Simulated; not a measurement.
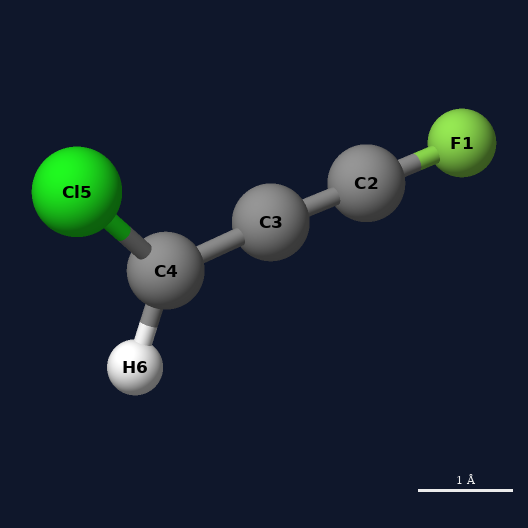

State: charge +1, singlet. The geometry was computed by an optimisation with PBE-D4/def2-SVP. No frequency run is at hand to confirm it as a minimum.

Give the bond lengths.

```
  bond  length (Å)
 F1–C2       1.240
 C2–C3       1.238
 C3–C4       1.370
C4–Cl5       1.659
 C4–H6       1.110
```

Time and hardware: a run of the calculation behind this (6 atoms in its input) took 8.5 s of wall time on 2 threads of Intel Xeon 6975P-C. The host was shared, and the program was a development build.
